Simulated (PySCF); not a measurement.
C5H14Si3

| atom | x (Å) | y (Å) | z (Å) |
| --- | --- | --- | --- |
| C | 3.2945 | -2.3723 | 0.0583 |
| C | 2.4671 | -1.2134 | -0.2183 |
| C | 1.7718 | -0.2386 | -0.4502 |
| Si | 0.7109 | 1.2148 | -0.7846 |
| C | -0.7659 | 1.2655 | 0.3811 |
| Si | -1.6164 | 2.9480 | 0.3208 |
| Si | -2.0048 | -0.1386 | 0.1033 |
| C | -1.2785 | -1.8383 | 0.4294 |
| H | 3.9869 | -2.1738 | 0.8913 |
| H | 3.8951 | -2.6470 | -0.8226 |
| H | 2.6766 | -3.2424 | 0.3305 |
| H | 0.2290 | 1.1523 | -2.1982 |
| H | 1.5414 | 2.4483 | -0.6280 |
| H | -0.3664 | 1.1547 | 1.4078 |
| H | -2.1509 | 3.2047 | -1.0526 |
| H | -0.6514 | 4.0401 | 0.6594 |
| H | -2.7546 | 3.0026 | 1.2887 |
| H | -3.1805 | 0.0805 | 1.0072 |
| H | -2.5016 | -0.0521 | -1.3071 |
| H | -0.9540 | -1.9275 | 1.4778 |
| H | -2.0348 | -2.6148 | 0.2361 |
| H | -0.4064 | -2.0266 | -0.2133 |

Geometry: PBE0-D3(BJ)/def2-SVP.

Method: PBE0/pcSseg-1, SCF density, gas phase, non-relativistic in PySCF.

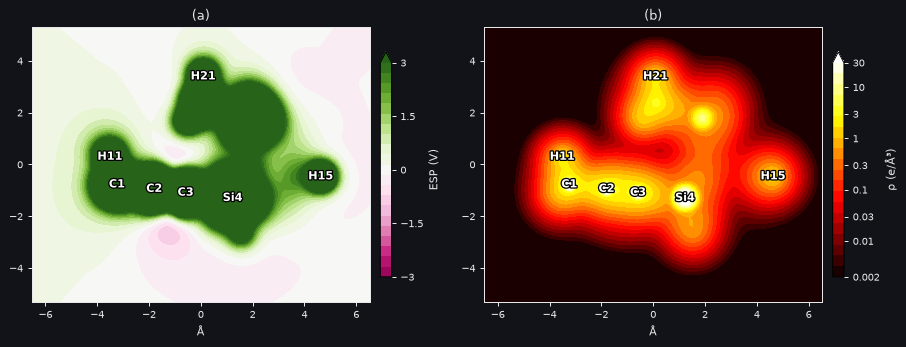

Figure 1. (a) molecular electrostatic potential; (b) electron density on the plane of atoms C2, C1 and H11.

> Interpret the plot.

The section cuts through C, Si and H sites. C–C (1.22 Å): ρ at the midpoint is about 2.7 e/Å³. C–Si (1.83 Å): ρ at the midpoint is about 0.95 e/Å³. C–H (1.10 Å): the density is about 1.9 e/Å³ at the midpoint. In this plane, outside the dense part of the molecule, the potential is most negative (−0.9 V) near C3.

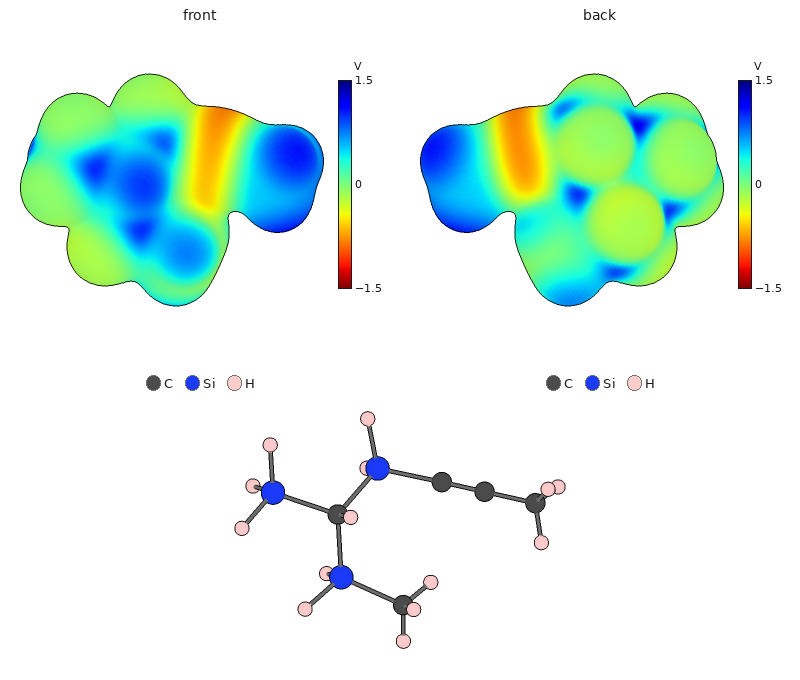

Figure 2. The electrostatic potential painted on the density surface at 0.002 e/bohr³, seen from the front and from behind; red is negative and blue positive. The bare structure is drawn below in the same view.

> Describe the electrostatic potential map.

The most negative region (about −0.8 V, or −18 kcal/mol for a unit charge) lies over C2 and C3, the most positive (about +1.1 V, or +25 kcal/mol for a unit charge) over the H and Si atoms.

> What dipole moment does the calculation give?

Its dipole moment is 2.76 D.

Cost: the PBE0/pcSseg-1 NMR shielding run behind this (22 atoms in its input) took 1.9 min of wall time on one thread of Arm Neoverse N1, with a peak memory of 1.1 GiB. The host was shared with other jobs.
